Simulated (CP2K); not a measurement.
# N 1s spectrum of aziridine

Aziridine (C₂H₅N) as a free molecule: its N 1s excitations, computed by linear-response time-dependent DFT in CP2K (PBE with 45 % exact exchange, aug-cc-pVDZ basis) at a relaxed geometry; the core level is corrected by the GW2X method. Each line is drawn as a Gaussian of 0.5 eV full width. The dashed line marks the ionisation threshold.

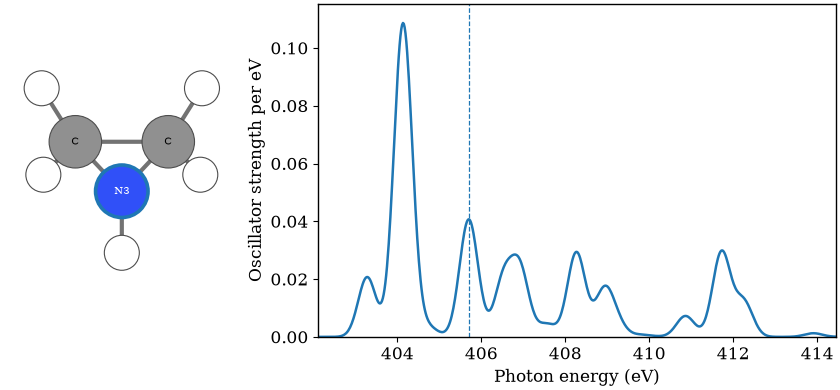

The first maximum, a weak one, lies at 403.3 eV, 2.4 eV below the threshold at 405.7 eV. N 1s lines computed in this way usually lie within about 1 eV of measured ones; vibrations are left out. Past the threshold the finite basis replaces the continuum by separate lines, which shouldn't be read one by one.

Cost of the run (CP2K, core-level spectrum, PBEh(45%), all-electron, C2H5N, 8 atoms, basis aug-cc-pVDZ): 8.9 s of wall time on 2 threads of Arm Neoverse V2, shared host.
